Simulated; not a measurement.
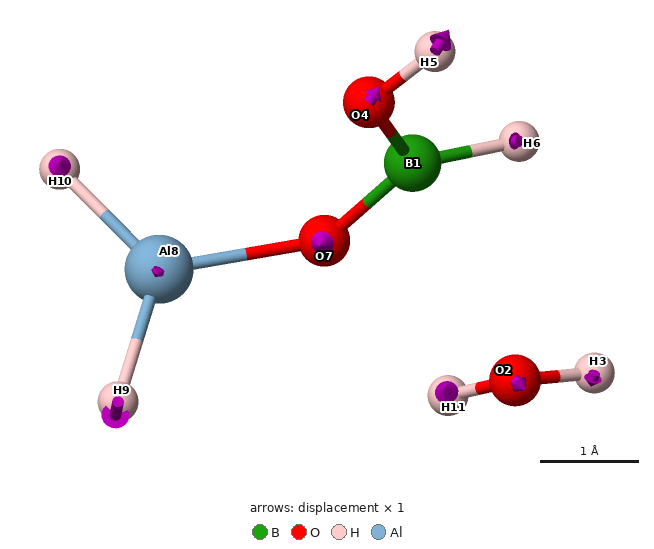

This is a relaxation of AlBH₆O₃. The starting structure is drawn; purple arrows show the displacements, at their true length. The two geometries are superimposed by the best rigid fit.

Style: ball-and-stick. Shown at a tilt.

The run was meant to prepare an end point of a later path (reaction) calculation, from a guessed geometry; whether the relaxed structure still is that end point isn't judged here.

All numbers below come from an electronic-structure code, RKS B3LYP-D4/def2-SVP. (no spin polarisation; force threshold 0.03 eV/Å; at most 50 steps)

Q: Atoms of which element are displaced furthest, and by how much?

A: Hydrogen: up to 0.62 Å, against 0.29 Å for oxygen.

Q: What happened in the run?

A: The atom that moves furthest after the best rigid fit is H9 (0.62 Å). By element the largest moves are H 0.62 Å, O 0.29 Å, Al 0.10 Å, B 0.08 Å. Some distances before and after: B1–O7 1.383 → 1.361 Å, O2–H11 0.985 → 0.969 Å, O7–Al8 1.728 → 1.719 Å, Al8–H10 1.582 → 1.577 Å. Bond angles that change, for instance: B1–O7–Al8 133.4° → 143.7°. Among other motions, groups turn about O7–Al8 by about 45°, B1–O7 by about 25°. Over 18 accepted moves (19 points after the start) the energy falls by 4.47 kJ/mol. The largest force component goes from 0.72 to 0.013 eV/Å. The line search rejected the trial step at point 2 of the run, counted from 0.

Limits of the set-up: the start holds two separate molecules, 2.2 Å apart at their closest, whose relative position is a soft coordinate.

The B3LYP-D4/def2-SVP relaxation behind this (11 atoms in its input) took 54 s of wall time on 2 threads of Arm Neoverse V2, with a peak memory of 0.21 GiB. Launch command: `dft run input.yaml --threads 2 --pin off --max-ram 3072MiB --backend cpu --events-out ev --progress --plain --runs-dir out`. The host was shared, so the time is rough. The program was a development build.
